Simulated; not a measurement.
## Run report: YN, single-point calculation

- system: YN (2 atoms in the cell)
- method: DFT PBE, scalar-relativistic, plane waves, PAW, no spin polarisation

The structure was built on a prototype by a generator; it need not be a known phase. It belongs to a series of runs on one base structure; here: volume 13.536 Å³/atom.

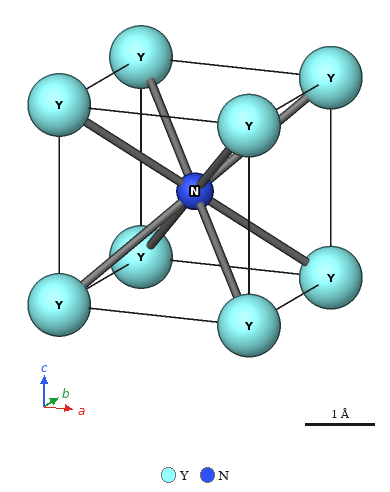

**Figure 1.** The structure as given in the input (ball-and-stick view of the cell of the calculation, seen slightly off an axis). An atom can appear more than once, as a periodic image.

**The input**
```yaml
crystal:
  lattice:
    - [3.0026905471, 0.0, 0.0]
    - [0.0, 3.0026905471, 0.0]
    - [0.0, 0.0, 3.0026905471]
  atoms:
    - { symbol: "Y", position: [0.0, 0.0, 0.0] }
    - { symbol: "N", position: [0.5, 0.5, 0.5] }
basis:
  ecutwfc: 420
  ecutrho_ratio: 4
kpoints:
  mp_grid: { grid: [12, 12, 12] }
hamiltonian:
  xc: pbe
scf:
  occupations: { method: gaussian, width: 0.05 }
output:
  forces: true
  stress: true
  eigenvalues: true
```

Run on 2 threads of AMD EPYC (Zen 3), 32 GiB of memory available, shared host.

Launched with:
```bash
dft run input.yaml --threads 2 --pin off --max-ram 2662MiB --backend cpu --events-out ev --progress --plain --runs-dir out
```

**Log**
```
Engine: dft, x86_64-unknown-linux-gnu
Pseudopotentials: kind: paw
Pseudopotential: Y, paw, valence charge 11, recommended cutoff 420 eV (normal), Y.paw
Pseudopotential: N, paw, valence charge 5, recommended cutoff 420 eV (normal), N.paw
Functional definition: PBE
  parameter kappa = 0.804
  parameter beta = 0.06672455060314922
  exchange = pbe_x(kappa = kappa, mu = beta*pi^2/3)
  correlation = pbe_c(beta = beta)
Crystal: 2 atoms, lattice volume = 27.073 Å³
Basis set: ecut = 420 eV, 515 PW (Γ), exchange–correlation on 48×48×48 points (8 copies of the dense FFT grid, shifted against one another)
Bands: 12, of which v1, the nominal top of the filled ones, is band 8 counted from 1 (7 counted from 0)
Symmetry: 48 space group operations
Space group: Pm-3m (ITA 221), of the structure as read, at distance tolerance 3.0e-5 Å
k-points: 84 of 1728
Non-local potential: Y, projectors of the file, l = 0: 3, l = 1: 2, l = 2: 2, l = 3: 1
Non-local potential: N, projectors of the file, l = 0: 2, l = 1: 2, l = 2: 1
PAW form: soft (Blöchl's): semilocal exchange-correlation on the pseudo side does not see the compensation charge
PAW one-centre angular grid: Y, 590 points (default); XC on 64 Gauss nodes
PAW one-centre angular grid: N, 110 points (default); XC on 64 Gauss nodes
Initial density: superposition of atomic densities (neutral atoms: chi_scale 0, normalization atom), corrected by the library's trained network
Initial wavefunctions: pseudopotential atomic-orbital guess
Functional: x = pbe(κ = 0.804, μ = 0.2195149727645171), c = pbe(β = 0.06672455060314922)
SCF iter   1: F=—  HF=-4234.218135 eV  |F-HF|=—  |Δ(HF+E_count)|=         —  Δρ=8.09e-3  dr2=2.70e-2  ethr=1.77e-3  ⟨swp⟩=5.3  Hψ=5261  notcnv=0
preconditioner: auto → none  [metal: Δε(μ)=0.048 eV  Ē_g=16.677 eV  σ=0.050 eV  W_gap=0.47  n_scr=6 (ndim 8)  ℏωp=26.7 eV  f_vac=0.000  D(μ)=0.30/eV (n_scr^D=0)  sad-step TF]
SCF iter   2: F=—  HF=-4234.216133 eV  |F-HF|=—  |Δ(HF+E_count)|=   2.00e-3  Δρ=5.27e-3  dr2=1.25e-2  ethr=1.69e-4  ⟨swp⟩=1.0  Hψ=1681  notcnv=0
SCF iter   3: F=—  HF=-4234.214070 eV  |F-HF|=—  |Δ(HF+E_count)|=   2.06e-3  Δρ=8.36e-4  dr2=3.14e-4  ethr=7.79e-5  ⟨swp⟩=2.0  Hψ=1264  notcnv=0
SCF iter   4: F=—  HF=-4234.214004 eV  |F-HF|=—  |Δ(HF+E_count)|=   6.56e-5  Δρ=1.44e-4  dr2=5.60e-6  ethr=1.96e-6  ⟨swp⟩=2.0  Hψ=1244  notcnv=0
SCF iter   5: F=—  HF=-4234.214002 eV  |F-HF|=—  |Δ(HF+E_count)|=   1.71e-6  Δρ=2.86e-5  dr2=2.49e-7  ethr=3.50e-8  ⟨swp⟩=2.6  Hψ=1556  notcnv=0
SCF iter   6: F=-4234.214002 eV  HF=-4234.214002 eV  |F-HF|=1.06e-8  |Δ(HF+E_count)|=   2.76e-8  Δρ=6.48e-6  dr2=1.41e-8  ethr=6.25e-10  ⟨swp⟩=4.3  Hψ=3324  notcnv=0
the search or the solves at the SCF's close seem to have found levels that the self-consistency loop had missed (the run counts 1). By its estimate they hold under 1e-12 electrons; where the run keeps them, the occupations were computed again with them
SCF 1 converged in 6 iterations: F = -4234.214002 eV  dr2 = 1.41e-8
  greatest PAW one-centre occupation: 0.993 electrons in one spin orbital (limit 2), on the Y atom at site 0 (counted from 0), in its partial waves of l = 0
SCF converged after 6 iterations
Free energy (F): -4234.214002 eV
Harris-Foulkes:  -4234.214002 eV  (|F-HF|=1.06e-8)
Internal energy: -4234.213686 eV  (E = F + TS)
E sigma→0 (E₀):  -4234.213844 eV
Entropy (-TS):   -0.000316 eV (-0.158 meV/atom)
Fermi energy:    13.959061 eV
--- Per-component energies (eV) ---
  E_band       = -32.788221
  E_kinetic    = 436.598762
  E_local      = -532.461030  (includes V_loc(G=0)·N_el)
  E_nonlocal   = 94.944036
  E_hartree    = 159.008581
  E_xc         = -235.566708
  E_vxc        = -278.360698  (∫ρ·V_xc dr)
  E_paw        = -2951.947488  (= ΣΔE_a)
  E_vpaw       = -71.526054  (= ΣTr[D̂ρ^β])
  E_aug_tail   = 0.000091  (compensation charges beyond the density's cutoff)
  E_ewald      = -1204.789929
  E_smearing   = -0.000316  (= −TS)
  E_closure    = 0.000000  (closes the sum)
  Σ components = -4234.214002   (vs F -4234.214002, Δ=0.00e0)
--- Forces (eV/Å), atoms counted from 1 ---
  atom   1  Y     -0.00000000     0.00000000    -0.00000000
  atom   2  N      0.00000000     0.00000000     0.00000000
  max |Σ_I F_I| component: 2.26e-29 eV/Å
--- Stress (GPa, compression-positive) ---
       -0.969099       0.000000       0.000000
        0.000000      -0.969099       0.000000
        0.000000       0.000000      -0.969099
  P = ⅓ Tr σ = -0.9691 GPa (-9.691 kbar)
--- Band table (eV; the first three rows and the last of 84) ---
  k-point 0: bands = ["-28.4500", "-7.7591", "-7.7591", "-7.7591", "0.3182", "13.3252", "13.3252", "13.9637", "13.9637", "13.9637", "18.6713", "20.8014"]
  k-point 1: bands = ["-28.4384", "-7.8815", "-7.7488", "-7.7488", "0.4282", "12.8586", "13.3846", "13.8783", "13.8783", "14.3510", "19.0360", "20.8018"]
  k-point 2: bands = ["-28.4067", "-8.2008", "-7.7203", "-7.7203", "0.7248", "11.9220", "13.5539", "13.6460", "13.6460", "15.2697", "19.8803", "20.8242"]
  k-point 83: bands = ["-27.9507", "-8.7168", "-8.7168", "-8.7168", "2.4539", "9.2411", "9.2411", "9.2411", "21.6195", "21.6195", "21.6195", "23.3249"]
```

**Results in brief**

| quantity | value |
| --- | --- |
| outcome | converged |
| space group (tolerance 0.01 Å) | Pm-3m (221) |
| electrons treated | 16 |
| free energy | −4234.2140 eV |
| Fermi energy | 13.959 eV |
| gap on the k-point mesh | none (metallic) |
| pressure | −0.97 GPa |
| largest force (length of the vector) | under 0.001 eV/Å |
| wall time | 2.1 s (CPU time 3.8 s) |
| peak memory | 0.37 GiB |
